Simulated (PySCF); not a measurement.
Run report: In⁻, atomic calculation

In⁻, configuration 1s2 2s2 2p6 3s2 3p6 3d10 4s2 4p6 4d10 5s2 5p2, multiplicity 3. Computed at this level: unrestricted r2SCAN, dyall-av2z, non-relativistic, point nucleus (PySCF).

### The input
```python
from pyscf import gto, scf, dft, mp, cc
import basis_set_exchange as bse
mol = gto.M(atom="In 0 0 0", charge=-1, spin=2, symmetry="D2h",
            basis=gto.basis.parse(bse.get_basis("dyall-av2z", elements=["In"], fmt="nwchem")))
mf = dft.UKS(mol, xc="R2SCAN")
mf.irrep_nelec = {'Ag': (9, 9), 'B1g': (2, 2), 'B2g': (2, 2), 'B3g': (2, 2), 'B1u': (4, 3), 'B2u': (4, 3), 'B3u': (3, 3)}
mf.kernel()
```

The script is an equivalent of what the driver set up; the driver started from orbitals of its own, so the log can be shorter than this script's would be, and it computed the properties (radii, ⟨L²⟩, response) afterwards. It held the occupations shell by shell, which the script's counts by irreducible representation don't always enforce.

### Log (extracts)
```
damping factor = 0
level_shift factor = 0
DIIS = <class 'pyscf.scf.diis.CDIIS'>
diis_start_cycle = 1
diis_space = 10
diis_damp = 0
SCF conv_tol = 1e-09
SCF conv_tol_grad = None
number electrons alpha = 26  beta = 24
XC functionals = R2SCAN
    J. W. Furness, A. D. Kaplan, J. Ning, J. P. Perdew, and J. Sun.,  J. Phys. Chem. Lett. 11, 8208-8215 (2020)
    J. W. Furness, A. D. Kaplan, J. Ning, J. P. Perdew, and J. Sun.,  J. Phys. Chem. Lett. 11, 9248-9248 (2020)
    J. W. Furness, A. D. Kaplan, J. Ning, J. P. Perdew, and J. Sun.,  J. Phys. Chem. Lett. 11, 8208-8215 (2020)
    J. W. Furness, A. D. Kaplan, J. Ning, J. P. Perdew, and J. Sun.,  J. Phys. Chem. Lett. 11, 9248-9248 (2020)
cycle= 1 E= -5742.63415436232  delta_E= -0.0207  |g|= 0.031  |ddm|= 0.311
cycle= 2 E= -5742.63426337655  delta_E= -0.000109  |g|= 0.0181  |ddm|= 0.151
cycle= 3 E= -5742.63457858027  delta_E= -0.000315  |g|= 0.0162  |ddm|= 0.0944
cycle= 4 E= -5742.63468319623  delta_E= -0.000105  |g|= 0.00163  |ddm|= 0.0253
cycle= 5 E= -5742.63468544079  delta_E= -2.24e-06  |g|= 0.000221  |ddm|= 0.00687
cycle= 6 E= -5742.63468555295  delta_E= -1.12e-07  |g|= 6.31e-05  |ddm|= 0.00177
cycle= 7 E= -5742.6346855622  delta_E= -9.25e-09  |g|= 2.02e-05  |ddm|= 0.000571
cycle= 8 E= -5742.63468556345  delta_E= -1.26e-09  |g|= 3.01e-06  |ddm|= 0.000239
cycle= 9 E= -5742.63468556349  delta_E= -3.91e-11  |g|= 6.53e-07  |ddm|= 3.87e-05
converged SCF energy = -5742.63468556349  <S^2> = 2.0059839  2S+1 = 3.0039866
```

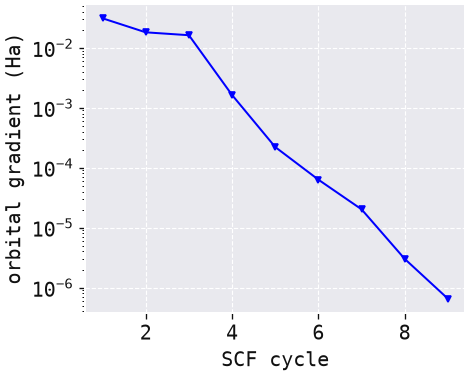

Convergence: orbital gradient against the SCF cycle. The residual falls at every step. It goes from 0.031 to 6.5×10⁻⁷ in 9 steps.

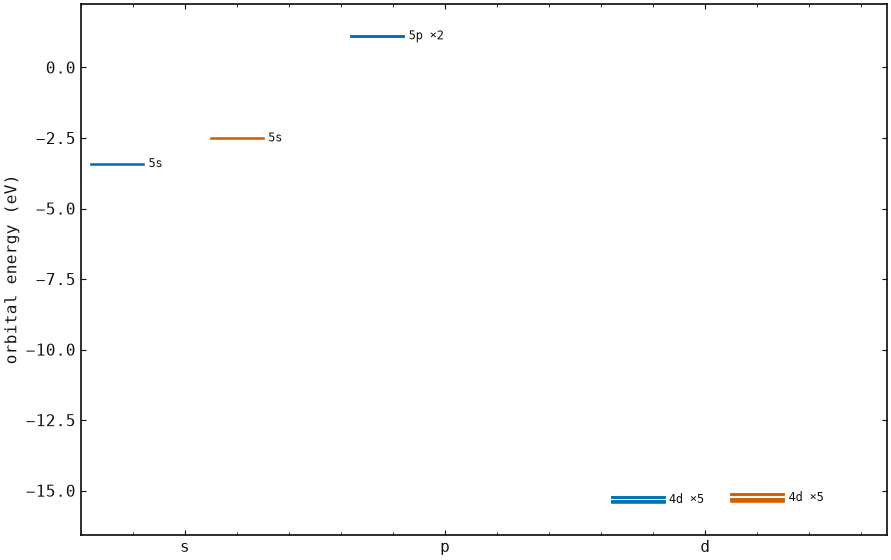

Orbital energies of the mean field, from the top down to −15.4 eV, by angular momentum, α spin at the left of each column and β at the right; ×n counts the orbitals under one label. The highest filled orbital is 5p α at 1.11 eV, the lowest empty one p α at 1.52 eV. A filled level above zero isn't a property of the atom (see the remarks).

### Key numbers

```
      quantity                                        value
       outcome  converged; a filled orbital lies above zero
  total energy                           −5742.6347 hartree
kinetic energy                            5740.3746 hartree
          ⟨S²⟩                                        2.006
          ⟨L²⟩                                         2.01
SCF iterations                                            9
      hardware                    1 CPU thread, shared host
      CPU time                      6.6 s (integrals apart)
```

### Notes

The highest filled orbital (5p, 1.11 eV) lies above zero. That is common for anions, where the functional's self-interaction leaves the outer electrons unbound; only the finite basis holds them, so such levels depend on it. Relativity is left out, which matters for an atom this heavy.
